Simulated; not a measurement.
# The potential across Ta₂CS₂ MXene bilayer

Ta₂CS₂ MXene bilayer between vacuum on both sides (PBE-D3(BJ), 18 × 18 k-points in the plane). The curve is the electrostatic potential energy of an electron, averaged over planes parallel to the surface; zero is the Fermi level.

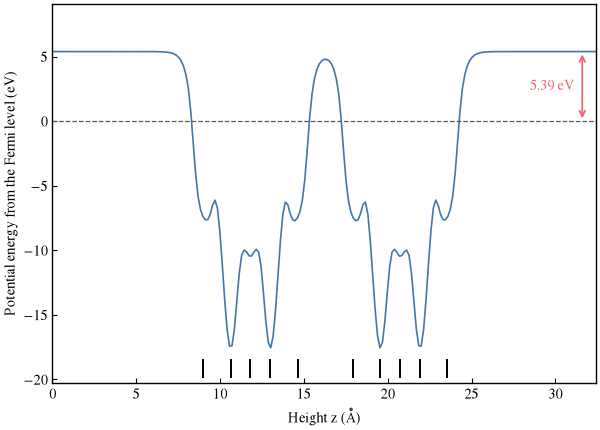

Away from the layers the potential is flat, and its height above the Fermi level is the work function: 5.39 eV on both faces. The ticks at the foot mark the ten atomic layers, 14.6 Å from the first to the last. Near the atoms the curve depends on how their cores are smoothed; only its flat parts count here. Whether such a sheet can be made isn't tested here.

Unless a measurement is named, the values are calculated.

Cost of the run (SCF, bands and DOS, PBE-D3(BJ), Ta2CS2, 10 atoms, k-mesh 18×18×1, cutoff 420 eV): 62 s of wall time on 4 threads of Arm Neoverse V1, shared host.
